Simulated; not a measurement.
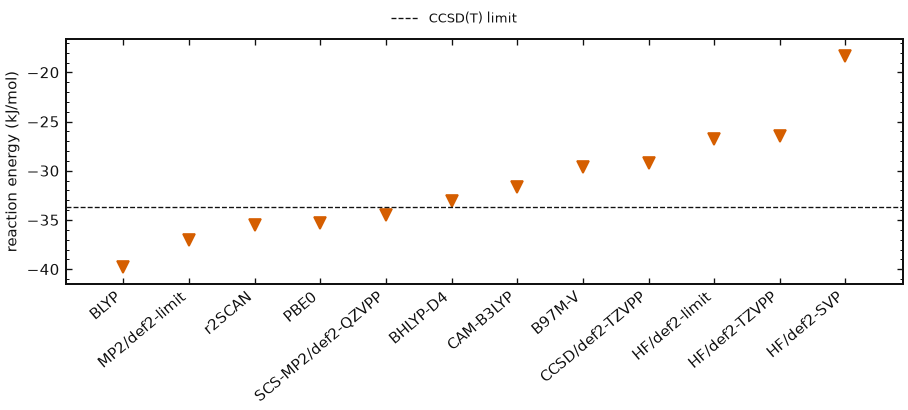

Electronic reaction energy of BNH₄SeO (NB(O)[SeH]) + CH₅BSi (B1C[SiH2]1) → CH₅BSeSi ([SeH][SiH]1BC1) + BNH₄O (NBO) (SMILES in brackets) at several levels (functionals in def2-TZVPP unless a basis is named), isolated molecules at PBE0-D4 triple-zeta geometries, minima by their frequencies, no zero-point or thermal terms. The line is frozen-core CCSD(T) at the basis limit (MP2 extrapolated from triple and quadruple zeta, plus CCSD(T) less MP2 in a smaller set). No dispersion term is added to BLYP, r2SCAN, PBE0 and CAM-B3LYP. The distance of SCS-MP2/def2-QZVPP, CCSD/def2-TZVPP and HF/def2-SVP to the limit includes basis error.

**Which level comes closest to the line (CCSD(T) limit), and which misses most?**

Closest BHLYP-D4 (−33.0 kJ/mol), against −33.7 kJ/mol; farthest HF/def2-SVP (−18.4 kJ/mol).

**Give the values.**

| level | kJ/mol | less CCSD(T) limit |
| --- | --- | --- |
| BLYP | −39.8 | −6.1 |
| MP2/def2-limit | −37.0 | −3.3 |
| r2SCAN | −35.5 | −1.8 |
| PBE0 | −35.3 | −1.6 |
| SCS-MP2/def2-QZVPP | −34.5 | −0.8 |
| BHLYP-D4 | −33.0 | 0.7 |
| CAM-B3LYP | −31.7 | 2.0 |
| B97M-V | −29.7 | 4.1 |
| CCSD/def2-TZVPP | −29.2 | 4.5 |
| HF/def2-limit | −26.7 | 7.0 |
| HF/def2-TZVPP | −26.4 | 7.3 |
| HF/def2-SVP | −18.4 | 15.4 |
| CCSD(T) limit | −33.7 | 0.0 |

Note: no scalar relativity up to krypton; outer-core shells are correlated without core-valence functions, which makes the correlated values less sure.
